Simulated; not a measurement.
## Ti2CO2 MXene bilayer (AB) in a perpendicular field

Aim: how the Ti2CO2 MXene bilayer (AB) screens a field along its normal, and what the field does to its bands. A positive field points along +c.

Calculated with an electronic-structure code; plane-wave DFT, r2SCAN-D4, built-in PAW.

### 1. Starting point

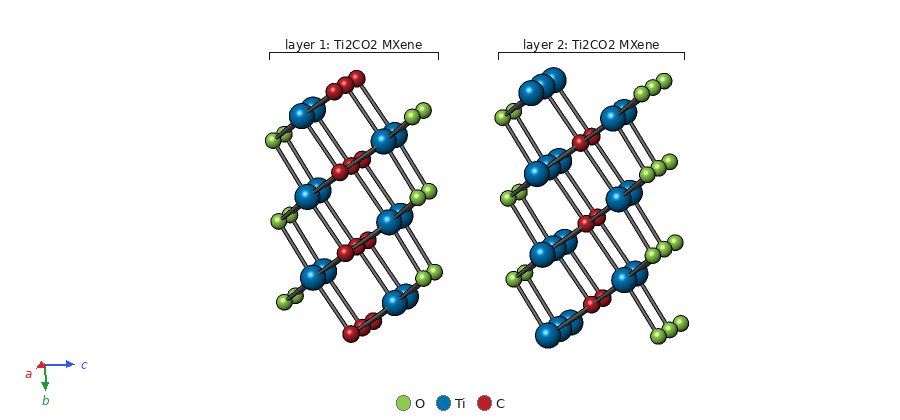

The starting structure, seen from the side, with the c axis across the page (oxygen green, titanium blue, carbon red). 2×3×1 cells are drawn. Bonds to atoms that aren't drawn are left out. Some periodic images of atoms are drawn too.

The cell holds 10 atoms: 4 O, 4 Ti and 2 C. Cell: a = 3.100 Å, b = 3.100 Å, c = 30.186 Å, α = 90.0°, β = 90.0°, γ = 120.0°. Regions: layer 1: Ti2CO2 MXene, 5 atoms (2 O, 2 Ti and 1 C); layer 2: Ti2CO2 MXene, 5 atoms (2 O, 2 Ti and 1 C). Vacuum lies along c.

### 2. Relaxation

The starting cell is a guess, so the in-plane lattice and the atoms are relaxed first, with the slab cut off from its images along the normal. The program lengthens the vector along the normal by itself, so c and the volume that it reports differ from the typed ones.

Contents of input.yaml:

```yaml
crystal:
  lattice:
    - [3.10024, 0.0, 0.0]
    - [-1.55012, 2.6848865978, 0.0]
    - [0.0, 0.0, 30.186120451]
  atoms:
    - { symbol: O, position: [0.3333333333, 0.6666666667, 0.2981502712] }
    - { symbol: Ti, position: [0.6666666667, 0.3333333333, 0.3345331515] }
    - { symbol: C, position: [0.0, 0.0, 0.3750574749] }
    - { symbol: Ti, position: [0.3333333333, 0.6666666667, 0.4155817983] }
    - { symbol: O, position: [0.6666666667, 0.3333333333, 0.4519646785] }
    - { symbol: O, position: [0.6666666667, 0.3333333333, 0.5480353215] }
    - { symbol: Ti, position: [0.0, 0.0, 0.5844182017] }
    - { symbol: C, position: [0.3333333333, 0.6666666667, 0.6249425251] }
    - { symbol: Ti, position: [0.6666666667, 0.3333333333, 0.6654668485] }
    - { symbol: O, position: [0.0, 0.0, 0.7018497288] }
  periodic: [true, true, false]
kpoints:
  mp_grid: { grid: [12, 12, 1] }
hamiltonian:
  xc: r2scan
  dispersion: d4
scf:
  occupations: { method: fermi_dirac, width: 0.05 }
  convergence: { dr2_threshold: 1.0e-09 }
relax:
  f_tol: 0.004
  max_steps: 90
  cell: {}
output:
  write_potential: true
  write_density: true
  volumetric_format: npy
```

Run with:

```
dft run input.yaml --threads 4 --pin off --max-ram 6144MiB --backend cpu --events-out ev --progress --plain --runs-dir out
```

Numbers of over 12 decimals in the logs are rounded to 6 here.

Log:

```text
Warning: crystal.periodic: the lattice vector that does not repeat stood 0.000° off the slab's normal, 30.186 Å along it as the deck builds it. The run solves the slab on a vector along the normal, 48.172 Å long, with every atom where it was (on the deck's vector they left 18.00 Å outside them, and the widest stretch free of ions among them is 2.90 Å). A fractional position that the run reports is one of the run's ce [...]
Warning: relax.cell: scf.convergence.dr2_threshold = 1e-9 eV is looser than the 2.03159561572e-10 eV advised for a relaxation that steers and ends on the stress (1e-10 eV for each atom of the cell: 10, times the square of relax.cell.stress_2d_tol = 0.05 N/m over 22.2 Å (the atoms' height at the walk's start and 5 Å past either face), 2.254e-2 GPa, over a crystal's default 0.05). What an SCF threshold leaves in a stress goes as its square root, and in the free energy as the threshold itself, and one threshold admits the most on a small cell: [figures from the program's tests cut] Set scf.convergence.dr2_threshold to 2.03159561572e-10 eV or tighter. [rest of the remark cut]
crystal.periodic: the lattice vector that does not repeat stood 0.000° off the slab's normal, 30.186 Å along it as the deck builds it. The run solves the slab on a vector along the normal, 48.172 Å long, with every atom where it was (on the deck's vector they left 18.00 Å outside them, and the widest stretch free of ions among them is 2.90 Å). A fractional position that the run reports is one of the run's cell, which [...]
Engine: dft, aarch64-unknown-linux-gnu
Pseudopotentials: kind: paw
Pseudopotential: O, paw, valence charge 6, recommended cutoff 500 eV (meta_gga), O.paw
Pseudopotential: Ti, paw, valence charge 12, recommended cutoff 500 eV (meta_gga), Ti.paw
Pseudopotential: C, paw, valence charge 4, recommended cutoff 500 eV (meta_gga), C.paw
Functional definition: r2SCAN
  parameter k0 = 0.174
  parameter k1 = 0.065
  parameter a1 = 4.9479
  exchange = r2scan_x(k0 = k0, k1 = k1, a1 = a1)
  correlation = r2scan_c
Crystal: 10 atoms, lattice volume = 400.976 Å³
Basis set: ecut = 500 eV, 10219 PW (Γ), exchange–correlation on 96×96×1440 points (64 copies of the dense FFT grid, shifted against one another)
Bands: 50, of which v1, the nominal top of the filled ones, is band 40 counted from 1 (39 counted from 0)
Symmetry: 12 space group operations
Space group: P-3m1 (ITA 164), of the structure as read, at distance tolerance 7.4e-5 Å
k-points: 19 of 144
Non-local potential: O, projectors of the file, l = 0: 2, l = 1: 2, l = 2: 1
Non-local potential: Ti, projectors of the file, l = 0: 3, l = 1: 2, l = 2: 3, l = 3: 1
Non-local potential: C, projectors of the file, l = 0: 2, l = 1: 2, l = 2: 1
PAW form: soft (Blöchl's): semilocal exchange-correlation on the pseudo side does not see the compensation charge
PAW frozen core: O, regenerated for the run's functional (the file was generated under x = pbe(κ = 0.804, μ = 0.219515), c = pbe(β = 0.066725))
PAW frozen core: Ti, regenerated for the run's functional (the file was generated under x = pbe(κ = 0.804, μ = 0.219515), c = pbe(β = 0.066725))
PAW frozen core: C, regenerated for the run's functional (the file was generated under x = pbe(κ = 0.804, μ = 0.219515), c = pbe(β = 0.066725))
PAW one-centre angular grid: O, 302 points (default); XC on 160 Gauss nodes
PAW one-centre angular grid: Ti, 590 points (default); XC on 160 Gauss nodes
PAW one-centre angular grid: C, 302 points (default); XC on 239 of its mesh's 2573 points in the sphere
Initial density: superposition of atomic densities (neutral atoms: chi_scale 0, normalization atom), corrected by the library's trained network
Initial wavefunctions: pseudopotential atomic-orbital guess
Functional: x = r2scan, c = r2scan; τ floored in thin density (d = 2e-4 eV/Å³)
SCF iter   1: F=—  HF=-12805.996965 eV  |F-HF|=—  |Δ(HF+E_count)|=         —  Δρ=1.89e-2  dr2=2.31e0  dr2_τ=6.74e-1  ethr=1.77e-3  ⟨swp⟩=9.6  Hψ=5683  notcnv=0  defer=6
preconditioner: auto → Resta (q_TF=auto, 2.086 Å⁻¹)  ε∞=3.1  [insulator: Δε(μ)=0.720 eV  Ē_g=8.931 eV  σ=0.050 eV  W_gap=1.00  n_scr=30 (ndim 8)  ℏωp=12.8 eV  f_vac=0.697  D(μ)=0.00/eV (n_scr^D=0)  ε∞_Penn≈3.1  vacuum switching on, ρ_ref=5.8e-3 e/Å³]
SCF iter   2: F=—  HF=-12806.253241 eV  |F-HF|=—  |Δ(HF+E_count)|=   2.56e-1  Δρ=2.40e-2  dr2=2.75e0  dr2_τ=3.07e-1  ethr=1.77e-3  ⟨swp⟩=4.3  Hψ=2501  notcnv=0  defer=74
preconditioner: auto → LDOS  [insulator: Δε(μ)=0.276 eV  Ē_g=8.062 eV  σ=0.050 eV  W_gap=0.88  n_scr=30 (ndim 8)  ℏωp=12.8 eV  f_vac=0.700  D(μ)=0.19/eV (n_scr^D=4)  ε∞_Penn≈3.5  β→1.0]
SCF iter   3: F=—  HF=-12805.917971 eV  |F-HF|=—  |Δ(HF+E_count)|=   3.35e-1  Δρ=3.38e-3  dr2=2.75e-2  dr2_τ=3.19e-3  ethr=1.77e-3  ⟨swp⟩=3.0  Hψ=1530  notcnv=0  defer=74
SCF iter   4: F=—  HF=-12805.930160 eV  |F-HF|=—  |Δ(HF+E_count)|=   1.22e-2  Δρ=1.87e-3  dr2=3.07e-2  dr2_τ=1.95e-3  ethr=3.43e-5  ⟨swp⟩=3.2  Hψ=2439  notcnv=0  defer=70
SCF iter   5: F=—  HF=-12805.925683 eV  |F-HF|=—  |Δ(HF+E_count)|=   4.48e-3  Δρ=5.25e-4  dr2=8.92e-4  dr2_τ=1.73e-4  ethr=3.43e-5  ⟨swp⟩=2.9  Hψ=1786  notcnv=0  defer=70
SCF iter   6: F=—  HF=-12805.925915 eV  |F-HF|=—  |Δ(HF+E_count)|=   2.32e-4  Δρ=1.96e-4  dr2=2.04e-4  dr2_τ=2.29e-5  ethr=1.12e-6  ⟨swp⟩=3.4  Hψ=2085  notcnv=0  defer=67
SCF iter   7: F=—  HF=-12805.925944 eV  |F-HF|=—  |Δ(HF+E_count)|=   2.90e-5  Δρ=1.06e-4  dr2=1.92e-4  dr2_τ=6.58e-6  ethr=2.55e-7  ⟨swp⟩=3.4  Hψ=1924  notcnv=0  defer=67
SCF iter   8: F=—  HF=-12805.925925 eV  |F-HF|=—  |Δ(HF+E_count)|=   1.90e-5  Δρ=3.01e-5  dr2=8.02e-6  dr2_τ=8.11e-7  ethr=2.40e-7  ⟨swp⟩=2.4  Hψ=1224  notcnv=0  defer=67
SCF iter   9: F=—  HF=-12805.925929 eV  |F-HF|=—  |Δ(HF+E_count)|=   4.28e-6  Δρ=1.10e-5  dr2=5.26e-7  dr2_τ=2.52e-8  ethr=1.00e-8  ⟨swp⟩=3.6  Hψ=1935  notcnv=0  defer=67
SCF iter  10: F=—  HF=-12805.925765 eV  |F-HF|=—  |Δ(HF+E_count)|=   1.64e-4  Δρ=2.95e-6  dr2=2.38e-8  dr2_τ=2.55e-9  ethr=6.58e-10  ⟨swp⟩=3.3  Hψ=1976  notcnv=0  defer=67
SCF iter  11: F=—  HF=-12805.925765 eV  |F-HF|=—  |Δ(HF+E_count)|=   3.54e-8  Δρ=2.62e-6  dr2=4.63e-8  dr2_τ=2.43e-9  ethr=2.97e-11  ⟨swp⟩=3.7  Hψ=2267  notcnv=0  defer=67
SCF iter  12: F=—  HF=-12805.925765 eV  |F-HF|=—  |Δ(HF+E_count)|=   2.77e-9  Δρ=6.19e-7  dr2=1.48e-9  dr2_τ=1.70e-10  ethr=2.97e-11  ⟨swp⟩=2.7  Hψ=1441  notcnv=0  defer=67
SCF iter  13: F=-12805.925765 eV  HF=-12805.925765 eV  |F-HF|=5.20e-10  |Δ(HF+E_count)|=   2.70e-9  Δρ=2.15e-7  dr2=1.41e-10  dr2_τ=1.31e-11  ethr=1.25e-12  ⟨swp⟩=11.5  Hψ=7031  notcnv=0
SCF 1 converged in 13 iterations: F = -12805.925765 eV  dr2 = 1.41e-10
[...]
SCF iter  14: F=-12807.849766 eV  HF=-12807.849766 eV  |F-HF|=5.26e-10  |Δ(HF+E_count)|=  7.28e-12  Δρ=1.66e-7  dr2=1.11e-10  dr2_τ=1.16e-11  ethr=1.25e-12  ⟨swp⟩=10.2  Hψ=6042  notcnv=0
SCF 3 converged in 14 iterations: F = -12807.849766 eV  dr2 = 1.11e-10
relax step   3: F+E_penalty+E_count = -12807.84976620 eV  Δ(F+E_penalty+E_count) = -1.711e-2 eV  max|allowed force component| = 6.915e-1 eV/Å  Δτ_max = 0.1483 Å  P = -2.105 N/m  Ω = 385.690 Å³  energy of the carried Pulay correction = +2.260e-3 eV  fix = [c, alpha, beta]  reactions: c -0.000 N/m  (14 SCF iters, accepted)
[...]
relax step   4: F+E_penalty+E_count = -12807.95229630 eV  Δ(F+E_penalty+E_count) = -1.025e-1 eV  max|allowed force component| = 7.424e-2 eV/Å  Δτ_max = 0.1246 Å  P = -0.301 N/m  Ω = 378.769 Å³  energy of the carried Pulay correction = +3.312e-3 eV  fix = [c, alpha, beta]  reactions: c -0.000 N/m  (14 SCF iters, accepted)
[...]
relax step   5: F+E_penalty+E_count = -12807.95273234 eV  Δ(F+E_penalty+E_count) = -4.360e-4 eV  max|allowed force component| = 1.093e-2 eV/Å  Δτ_max = 0.0072 Å  P = +0.114 N/m  Ω = 378.719 Å³  energy of the carried Pulay correction = +3.320e-3 eV  fix = [c, alpha, beta]  reactions: c +0.000 N/m  (11 SCF iters, accepted)
[...]
relax step   6: F+E_penalty+E_count = -12807.95273312 eV  Δ(F+E_penalty+E_count) = -7.891e-7 eV  max|allowed force component| = 9.280e-4 eV/Å  Δτ_max = 0.0012 Å  P = -0.004 N/m  Ω = 378.799 Å³  energy of the carried Pulay correction = +3.307e-3 eV  fix = [c, alpha, beta]  reactions: c -0.000 N/m  (8 SCF iters, accepted)
Initial wavefunctions: pseudopotential atomic-orbital guess (no wavefunctions were taken with the density)
iter 1 solved again at ethr=4.70e-7 eV; its pass at ethr=3.10e-3 eV (dr2=3.76e-4 eV) is discarded
SCF iter   1: F=—  HF=-12807.949325 eV  |F-HF|=—  |Δ(HF+E_count)|=         —  Δρ=9.50e-5  dr2=3.27e-6  dr2_τ=2.27e-5  ethr=4.70e-7  ⟨swp⟩=5.7  Hψ=9457  notcnv=0
SCF iter   2: F=—  HF=-12807.949168 eV  |F-HF|=—  |Δ(HF+E_count)|=   1.57e-4  Δρ=4.87e-5  dr2=9.60e-7  dr2_τ=1.31e-6  ethr=4.09e-9  ⟨swp⟩=3.8  Hψ=2363  notcnv=0
SCF iter   3: F=—  HF=-12807.949171 eV  |F-HF|=—  |Δ(HF+E_count)|=   2.67e-6  Δρ=1.91e-5  dr2=1.42e-6  dr2_τ=1.57e-7  ethr=1.20e-9  ⟨swp⟩=3.8  Hψ=2224  notcnv=0
SCF iter   4: F=—  HF=-12807.949170 eV  |F-HF|=—  |Δ(HF+E_count)|=   2.09e-7  Δρ=2.09e-6  dr2=1.09e-8  dr2_τ=3.03e-9  ethr=1.20e-9  ⟨swp⟩=2.3  Hψ=1439  notcnv=0
SCF iter   5: F=—  HF=-12807.949170 eV  |F-HF|=—  |Δ(HF+E_count)|=   7.67e-9  Δρ=1.23e-6  dr2=2.48e-8  dr2_τ=7.30e-10  ethr=1.36e-11  ⟨swp⟩=4.5  Hψ=2480  notcnv=0
SCF iter   6: F=—  HF=-12807.949170 eV  |F-HF|=—  |Δ(HF+E_count)|=   1.00e-9  Δρ=4.49e-7  dr2=1.40e-9  dr2_τ=8.99e-11  ethr=1.36e-11  ⟨swp⟩=2.4  Hψ=1188  notcnv=0
SCF iter   7: F=-12807.949170 eV  HF=-12807.949170 eV  |F-HF|=1.30e-9  |Δ(HF+E_count)|=  5.11e-10  Δρ=2.49e-7  dr2=2.00e-10  dr2_τ=2.88e-11  ethr=1.25e-12  ⟨swp⟩=15.5  Hψ=7454  notcnv=0
SCF 7 converged in 7 iterations: F = -12807.949170 eV  dr2 = 2.00e-10
relax step   7: F+E_penalty+E_count = -12807.94917047 eV  Δ(F+E_penalty+E_count) = +3.563e-3 eV  max|allowed force component| = 6.971e-4 eV/Å  Δτ_max = 0.0000 Å  P = +0.018 N/m  Ω = 378.799 Å³  fix = [c, alpha, beta]  reactions: c +0.000 N/m  stress off target by 1.80e-2 N/m on what of the cell is left free  SCF on the basis re-selected at this cell (its energy is not comparable with the rows above)  (7 SCF iters)
basis re-selected at this cell: Δ(F+E_penalty+E_count) = +3.563e-3 eV, ΔP = +0.022 N/m vs the last step (what re-selecting the basis moved, of the pressure what is left beyond the Pulay correction that the steps carried, after the strain that the cell walked since its last selection, with what the two solves' SCF thresholds leave and, on support functions, any second-order correction that the steps lacked; it is no m [...]
WARN: The output density's exchange-correlation potential varies sharply where the density is thin. Do not read a vacuum level from v_tot or v_xc, or from such a field of the output density. On a cell that repeats whose density bears no net charge and no dipole along the vacuum's axis use v_es (v_loc + v_h of the components); under efield.dipole_correction with no amplitude use v_es + v_field, which holds any externa [...]
SCF converged after 7 iterations
Free energy (F): -12807.949170 eV
Harris-Foulkes:  -12807.949170 eV  (|F-HF|=1.30e-9)
Internal energy: -12807.948858 eV  (E = F + TS)
E sigma→0 (E₀):  -12807.949014 eV
Entropy (-TS):   -0.000313 eV (-0.031 meV/atom)
Fermi energy:    -5.696495 eV
--- Per-component energies (eV) ---
  E_band       = -2155.009047
  E_kinetic    = 1978.519386
  E_local      = -547042.288931  (includes V_loc(G=0)·N_el)
  E_nonlocal   = 254.612940
  E_hartree    = 272272.782952
  E_xc         = -767.527582
  E_vxc        = -1095.596704  (∫ρ·V_xc dr)
  E_paw        = -5059.585272  (= ΣΔE_a)
  E_vpaw       = -867.169002  (= ΣTr[D̂ρ^β])
  E_aug_tail   = 0.004954  (compensation charges beyond the density's cutoff)
  E_vtau       = 71.339959  (kinetic-family band-sum trace: ∫τ·v_τ [+ j·A + Jᵃ·Aᵃ] dr)
  E_ewald      = 265557.411978
  E_disp       = -0.688143  (pairwise vdW)
  E_core_change = -1.191140  (= ΣΔE_core)
  E_smearing   = -0.000313  (= −TS)
  E_closure    = 0.000000  (closes the sum)
  Σ components = -12807.949170   (vs F -12807.949170, Δ=0.00e0)
--- Forces (eV/Å), atoms counted from 1 ---
  atom   1  O     -0.00000000    -0.00000000    -0.00031009
  atom   2  Ti     0.00000000    -0.00000000    -0.00069713
  atom   3  C     -0.00000000     0.00000000     0.00066467
  atom   4  Ti     0.00000000     0.00000000     0.00002285
  atom   5  O      0.00000000     0.00000000     0.00056051
  atom   6  O      0.00000000    -0.00000000    -0.00056051
  atom   7  Ti     0.00000000    -0.00000000    -0.00002285
  atom   8  C      0.00000000    -0.00000000    -0.00066467
  atom   9  Ti    -0.00000000     0.00000000     0.00069713
  atom  10  O      0.00000000     0.00000000     0.00031009
  max |Σ_I F_I| component: 1.85e-17 eV/Å
--- 2D stress c σ (N/m, compression-positive) ---
        0.018018       0.000000       0.000000
        0.000000       0.018018       0.000000
        0.000000       0.000000       0.000000
  P = ½ c Tr σ = 0.0180 N/m
--- Band table (eV; the first three rows and the last of 19) ---
  k-point 0: bands = [... 36 lower, -5.9397, -5.9397, -5.9304, -5.9304, -5.0912, -5.0912, -5.0904, -5.0904, ... 6 higher]
  k-point 1: bands = [... 36 lower, -6.6874, -6.6812, -6.3974, -6.3903, -4.8882, -4.8804, -4.6295, -4.6255, ... 6 higher]
  k-point 2: bands = [... 36 lower, -7.0557, -6.9885, -6.9829, -6.9486, -5.0460, -5.0173, -4.3616, -4.3572, ... 6 higher]
  k-point 18: bands = [... 36 lower, -9.0643, -8.9563, -8.9563, -8.8227, -4.5748, -4.5748, -4.1286, -4.1286, ... 6 higher]
  the weakly bound empty levels are not read free of the cell's end (no_gap_told)
--- Relaxed structure (6 steps of the walk, 6 accepted, 1 SCFs on fresh bases) ---
  F+E_penalty+E_count = -12807.94917047 eV   max|allowed force component| = 6.971e-4 eV/Å   (the final SCF, on the basis selected at the relaxed cell)
  cell:  # Å, volume = 378.7989 Å³
    - [3.013288, 0.0, 0]
    - [-1.506644, 2.609584, 0]
    - [0, 0, 48.172241]
  atoms:
    - { symbol: O, position: [0.333333, 0.666667, 0.190089] }
    - { symbol: Ti, position: [0.666667, 0.333333, 0.208670] }
    - { symbol: C, position: [-2.4432947666848947e-17, -1.3600232052207409e-17, 0.235739] }
    - { symbol: Ti, position: [0.333333, 0.666667, 0.262801] }
    - { symbol: O, position: [0.666667, 0.333333, 0.281358] }
    - { symbol: O, position: [0.666667, 0.333333, 0.345271] }
    - { symbol: Ti, position: [-2.800059353134407e-17, -1.3600232052207518e-17, 0.363828] }
    - { symbol: C, position: [0.333333, 0.666667, 0.390890] }
    - { symbol: Ti, position: [0.666667, 0.333333, 0.417959] }
    - { symbol: O, position: [-2.900627985237732e-17, -1.3600232052207518e-17, 0.436540] }
```

Run time: 2.2 min. Hardware: 4 threads of Arm Neoverse V1, shared host; peak memory 1.8 GiB; 8.7 min of CPU time.

Relaxation path:

```csv
step,energy less that of the first step (eV),largest force component (eV/Å),volume (Å³)
1,0.0000,4.0711,400.98
2,-1.9069,0.7531,378.82
3,-1.9240,0.6915,385.69
4,-2.0265,0.0742,378.77
5,-2.0270,0.0109,378.72
6,-2.0270,0.0009,378.80
7*,-2.0234,0.0007,378.80
```

Relaxation steps marked * repeat the geometry before them on a plane-wave basis chosen anew for their cell, so energy and pressure can jump there.

The run keeps the 12 symmetry operations that it works with, so distortions that break them were not tested.

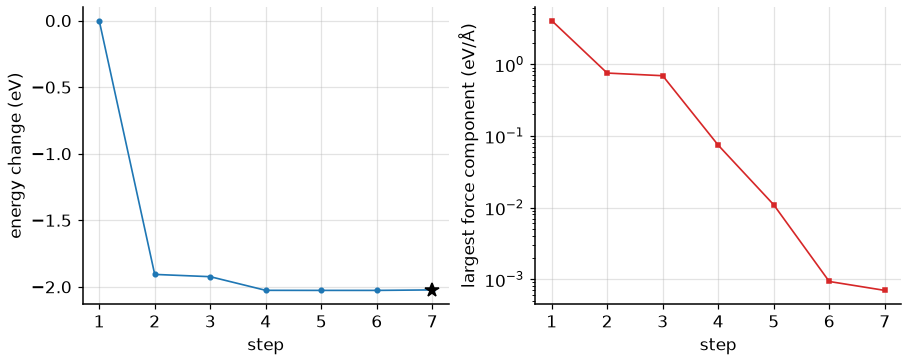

Energy and largest force along the relaxation. Stars mark steps on a basis chosen anew.

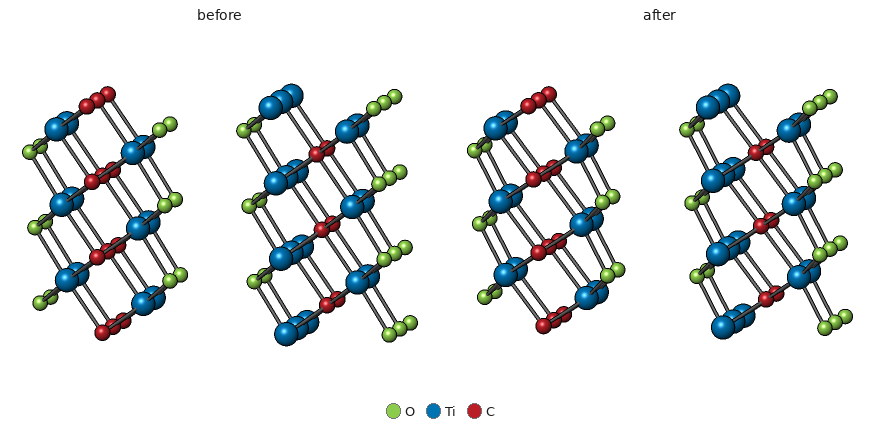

Before and after, at one scale. Bonds to atoms that aren't drawn are left out.

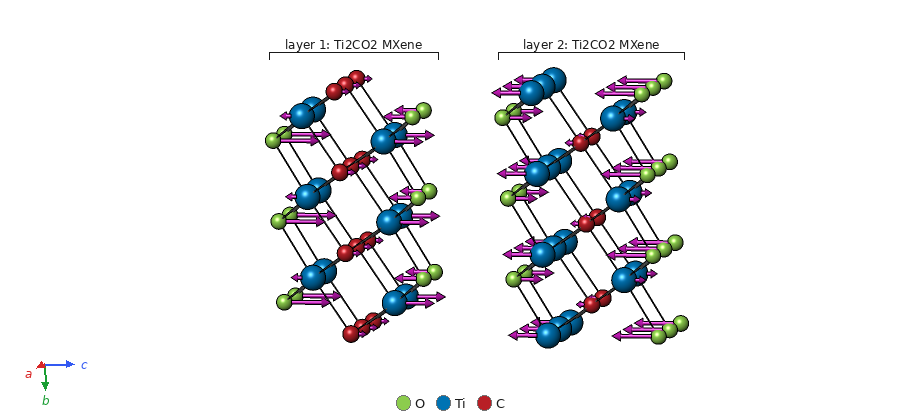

Displacements in the relaxation, exaggerated, measured against the changing cell; the longest in the cell stands for 0.16 Å. Bonds to atoms that aren't drawn are left out. 2×3×1 cells are drawn. Some periodic images of atoms are drawn too.

```
cell as run  before  after  change
      a (Å)   3.100  3.013  -2.8 %
      b (Å)   3.100  3.013  -2.8 %
```

The atoms that moved most (Å, along periodic axes as changes of fractional coordinates times the final cell, across vacuum about the mean position):

```csv
atom,dx,dy,dz,length
O10,0.000,0.000,-0.157,0.157
O1,0.000,0.000,0.157,0.157
Ti4,0.000,0.000,0.115,0.115
Ti7,0.000,0.000,-0.115,0.115
O6,0.000,0.000,0.089,0.089
O5,0.000,0.000,-0.089,0.089
Ti2,0.000,0.000,-0.046,0.046
Ti9,0.000,0.000,0.046,0.046
```

Final coordinates:

```cif
data_structure
_symmetry_space_group_name_H-M 'P 1'
_symmetry_Int_Tables_number 1
_cell_length_a 3.0133
_cell_length_b 3.0133
_cell_length_c 48.1722
_cell_angle_alpha 90.000
_cell_angle_beta 90.000
_cell_angle_gamma 120.000
_cell_volume 378.80
loop_
_atom_site_label
_atom_site_type_symbol
_atom_site_fract_x
_atom_site_fract_y
_atom_site_fract_z
_atom_site_occupancy
O1 O 0.33333 0.66667 0.19009 1
Ti2 Ti 0.66667 0.33333 0.20867 1
C3 C 0.00000 0.00000 0.23574 1
Ti4 Ti 0.33333 0.66667 0.26280 1
O5 O 0.66667 0.33333 0.28136 1
O6 O 0.66667 0.33333 0.34527 1
Ti7 Ti 0.00000 0.00000 0.36383 1
C8 C 0.33333 0.66667 0.39089 1
Ti9 Ti 0.66667 0.33333 0.41796 1
O10 O 0.00000 0.00000 0.43654 1
```

Numbers from this step:

| Item | Value |
| --- | --- |
| energy at zero smearing | -12807.9490 eV |

The lattice constant a goes from 3.100 to 3.013 Å.

(Part 1 of 3 ends here.)

[Logs are printed without paths, hosts, clocks, repeated set-up lines and the standing remarks that a program may print on its own settings, such as how far it seeks lower states.]

[Hosts, paths, dates, database ids (printed as entryN), source tags and the programs' standing remarks are cut or masked in the printed files.]

[Maps of the electrostatic potential energy from the program leave out the sawtooth potential of an applied field or a dipole correction, so their vacuum need not be flat; planar profiles and work functions include it.]
